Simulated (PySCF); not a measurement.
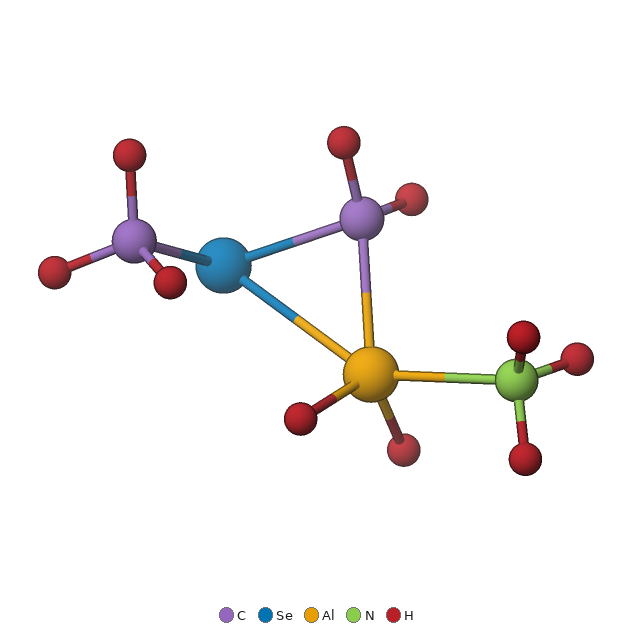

The computed structure is the end point of a GFN2-xTB optimisation. No frequency run is at hand to confirm it as a minimum. Method: PBE0/def2-SVPD, gas phase (PySCF 2.14.0). Excitations: vertical, linear response.

Question: Estimate the lowest vertical singlet excitation.

Answer: 4.39 eV.

Question: What is the mean static polarisability?

Answer: 96.5 bohr³.

Question: Estimate the dipole moment.

Answer: 5.19 D.

Question: Give the LUMO energy (Kohn–Sham orbital) at this level.

Answer: −0.39 eV.

The geometry is semi-empirical. Around Al, Se such bond lengths and angles can be off by a tenth of an ångström or more and by several degrees, and values that hang on the shape move with them.

Time and hardware: the TDDFT PBE0/def2-SVPD run behind this (15 atoms in its input) needed 1.9 min on one thread of Intel Xeon at 2.5 GHz, with a peak memory of 0.84 GiB. The host was shared with other jobs.
